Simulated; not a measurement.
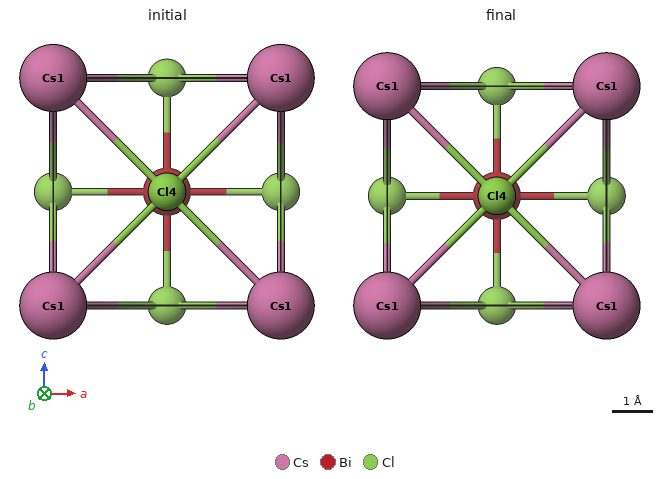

The structure of crystalline CsBiCl3 (a generated structure, set up in Pm-3m) before (left) and after (right) a relaxation, at one scale.

Style: ball-and-stick. Shown: the cell of the calculation, along the b axis.

The start is a swapped structure.

The calculation used an electronic-structure code, DFT, PAW plane waves, LDA. (plane-wave cutoff 420 eV; k-point mesh 6 × 6 × 6; occupations gaussian; smearing width 0.037 eV; no spin polarisation; cell and atoms relaxed; at most 60 steps)

### Describe what moved and what it gained.

After 3 accepted moves (4 points after the start) the energy has fallen by 0.189 eV per cell of the calculation. All forces vanish by symmetry, so only the cell relaxes. The pressure goes from −2.76 to −0.02 GPa. The SCF was repeated once at an unchanged geometry on a basis and grid sized afresh for the cell, which shifted the energy by 0.8 meV per cell of the calculation at most. The atoms keep their places relative to the cell (all moves are under 0.005 Å). The drawn cell changes as follows: a = b = c 5.718 → 5.511 Å (−3.6 %); the volume changes by −10.5 %. Near-neighbour distances that change, for instance: Cl–Cs 4.043 → 3.897 Å, Bi–Cl 2.859 → 2.755 Å. The space group stays Pm-3m (No. 221).

Limits of the set-up: an odd number of electrons was run without spin polarisation, which fails if the electron would localise.

Timing: the run behind this (5 atoms in its input) took 35 s of wall time on 2 threads of Arm Neoverse V1, with a peak memory of 0.49 GiB. Command: `dft run input.yaml --threads 2 --pin off --max-ram 2560MiB --backend cpu --events-out ev --progress --plain --runs-dir out`. The host was shared, so the time is rough. The program was a development build.
